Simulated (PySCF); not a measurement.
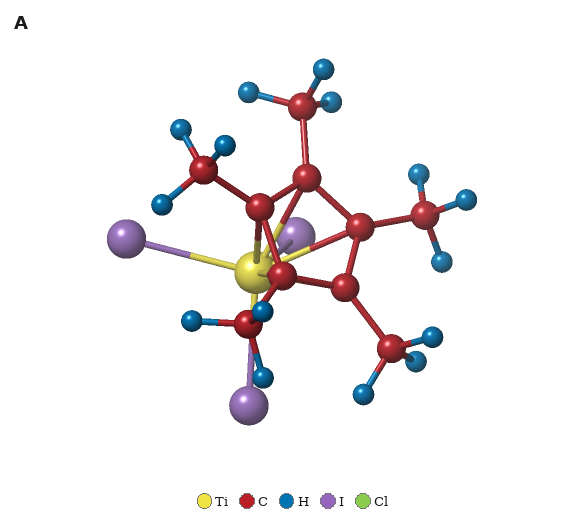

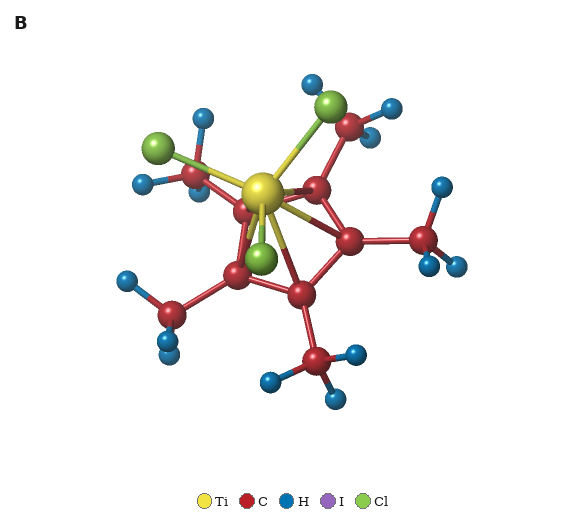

Two related species, optimised with PBE0-D3(BJ)/def2-SVP; properties computed with PySCF 2.14.0. Both: charge 0, singlet.

What are A and B?

A is TiCp*I3, B is TiCp*Cl3.

Compare them. With ωB97X-D/def2-SVPD, core potentials on I: dipole moment (D), HOMO–LUMO gap (eV), HOMO energy (Kohn–Sham orbital) (eV), lowest vertical singlet excitation (eV), mean static polarisability (bohr³). With PBE0-D3(BJ)/def2-SVP: mean Ti–C length (Å).

| quantity | A | B |
| --- | --- | --- |
| dipole moment (D) | 6.34 | 6.09 |
| HOMO–LUMO gap (eV) | 7.17 | 8.14 |
| HOMO energy (Kohn–Sham orbital) (eV) | −8.41 | −9.00 |
| lowest vertical singlet excitation (eV) | 2.68 | 3.18 |
| mean static polarisability (bohr³) | 260.7 | 187.4 |
| mean Ti–C length (Å) | 2.345 | 2.334 |

Each is one conformer, and no frequency run is at hand to confirm it as a minimum.

Wall-clock times with 29 atoms in the input: TDDFT wB97X-D/def2-SVPD (2 runs), 3.9 to 4.1 min each; PBE0-D3(BJ)/def2-SVP geometry optimisation (2 runs), 12 to 13 min each. They ran on 2 threads of AMD EPYC 9R45 or Intel Xeon 6975P-C. Each time covers all that its run computed. The hosts were shared, so the times are rough.
